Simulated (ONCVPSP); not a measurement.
**Mo: pseudopotential generation**

- system: molybdenum (Mo, Z = 42), core [Ar] 3d10 4s2, reference valence 4p6 4d3 (an ion of charge +3), valence charge 12.
- method: ONCV potential, LDA (Perdew-Zunger), scalar-relativistic, made with ONCVPSP 4.0.1

**Outcome**

- outcome: ended with an error
- hardware: 1 CPU thread, shared host

**What went wrong**

The generator stopped with the message “ERROR pspot: first pseudo wave function has node, program will stop”. In words: the optimised pseudo-wave of the first projector has a node, so the radial equation cannot be inverted for a potential. It was at work on the s channel when it stopped.

**Input file**
```
# ATOM AND REFERENCE CONFIGURATION
# atsym  z   nc   nv     iexc    psfile
  Mo 42.00    7    2        3      upf
#
#   n    l    f
    1    0    2.00
    2    0    2.00
    2    1    6.00
    3    0    2.00
    3    1    6.00
    3    2   10.00
    4    0    2.00
    4    1    6.00
    4    2    3.00
#
# PSEUDOPOTENTIAL AND OPTIMIZATION
# lmax
    2
#
#   l,   rc,      ep,       ncon, nbas, qcut
    0    1.45    0.19    4    8    4.80
    1    1.30    0.00    4    7    7.40
    2    1.40    0.00    3    6    6.40
#
# LOCAL POTENTIAL
# lloc, lpopt,  rc(5),   dvloc0
    4    5    1.10    0.00
#
# VANDERBILT-KLEINMAN-BYLANDER PROJECTORs
# l, nproj, debl
    0    2    3.80
    1    3    3.80
    2    2    2.00
#
# MODEL CORE CHARGE
# icmod, fcfact, rcfact
    3    1.75    1.00
#
# LOG DERIVATIVE ANALYSIS
# epsh1, epsh2, depsh
   -4.00    5.00    0.02
#
# OUTPUT GRID
# rlmax, drl
    6.00    0.01
#
# TEST CONFIGURATIONS
# ncnf
    4
# nvcnf
#   n    l    f
    3
    4    1    6.00
    4    2    5.00
    5    0    1.00
#
    2
    4    1    6.00
    4    2    5.00
#
    2
    4    1    6.00
    4    2    4.00
#
    2
    4    1    6.00
    4    2    2.00
#
```

Command:
```bash
oncvpsp.x < Mo.dat > Mo.out
```

**The program's output (extracts)**
```
ONCVPSP  (Optimized Norm-Conservinng Vanderbilt PSeudopotential)
scalar-relativistic version 4.0.1

#   n    l    f        energy (Ha)
    1    0    2.00    -7.2866692E+02
    2    0    2.00    -1.0398221E+02
    2    1    6.00    -9.3155871E+01
    3    0    2.00    -1.8678122E+01
    3    1    6.00    -1.5130684E+01
    3    2   10.00    -9.3405413E+00
    4    0    2.00    -3.5417271E+00
    4    1    6.00    -2.5774166E+00
    4    2    3.00    -1.2167901E+00

Reference configufation results
  iterations    22
  all-electron total energy (Ha)   -4.04258611D+03

Begin loop to  construct optimized pseudo wave functions
and semi-local pseudopoentials for all angular momenta

   Wellstate for l =  0  n =  7
     eigenvalue =   0.1900
     asymptotic potential =   0.6900
     half-point radius =  5.8794

   Wellstate for l =  0  n =  8
     eigenvalue =   3.9900
     asymptotic potential =   4.4900
     half-point radius =  3.1910

Calculating optimized projector #   1

 for l=   0

    Fraction of norm inside rc  0.021823
    Optimizing pswf for qcut=   4.81 a_B^-1,  ecut=  11.57 Ha
    Residual kinetic energy error=  1.22D-01 Ha
 ERROR pspot:  first pseudo wave function has node,          program will stop
 ERROR pspot: try changing psp parameters for this l
```

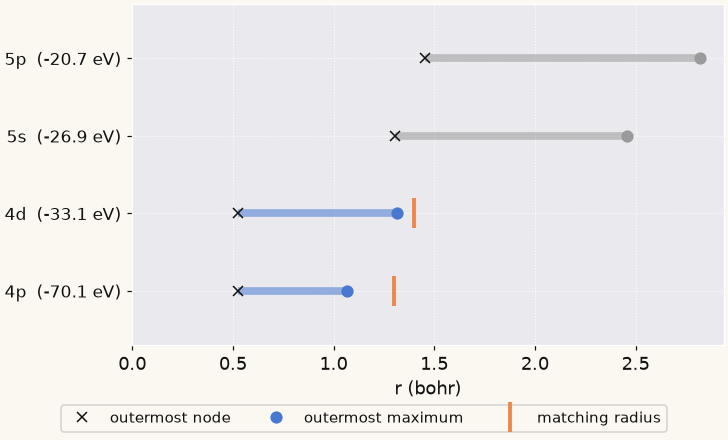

*Outer shells of the all-electron reference atom: each bar runs from the outermost node (or the nucleus) to the outermost maximum of u(r); the tick is the radius chosen for the pseudo-wave. Shells without a tick have no pseudo-wave of their own. Levels, nodes and maxima are from ld1.x, scalar-relativistic.*

- Radii against the shells: 4p: 1.30 bohr, outside the maximum; 4d: 1.40 bohr, outside the maximum.

Cost: the ONCVPSP run behind this lasted 0.48 s of wall time on one thread (processor not recorded).
